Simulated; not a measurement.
# How the atoms sit in PdTe

PdTe in the cubic space group F4̄3m, with a = 6.047 Å. This is the relaxed structure, by PBE.

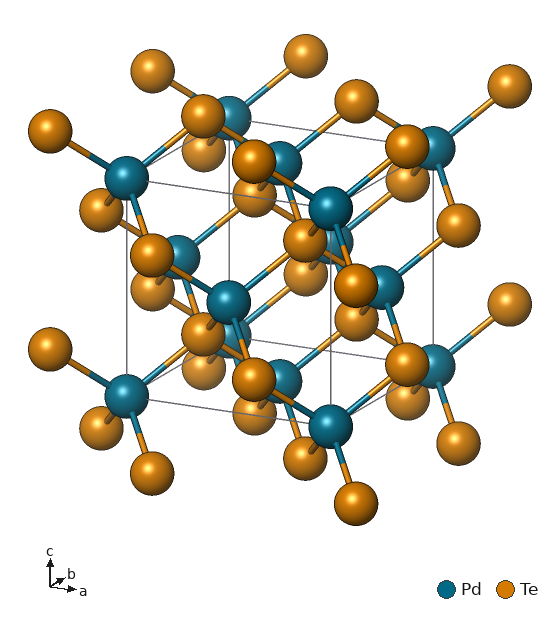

The frame is the conventional cell. Atoms beyond the cell are drawn where they complete the neighbours of those inside.

## Read from the plot

1. How many Te atoms surround each Pd, and how are they arranged?
2. And seen from Te: to which atoms is it bound?
3. Which formula do these two numbers give?

## Answers

1. Four Te, at the corners of a regular tetrahedron, 2.62 Å away.
2. To four Pd.
3. Each Pd has 4 bonds to Te and each Te has 4 to Pd, so there is 4/4 = 1 Te for each Pd: PdTe.

This arrangement was built for the calculation; it isn't taken from a measured crystal.

Measured cost: 13 s on 2 threads of Arm Neoverse V2, shared host (cell relaxation, PBE, TePd, 2 atoms, k-mesh 12×12×12, cutoff 420 eV).
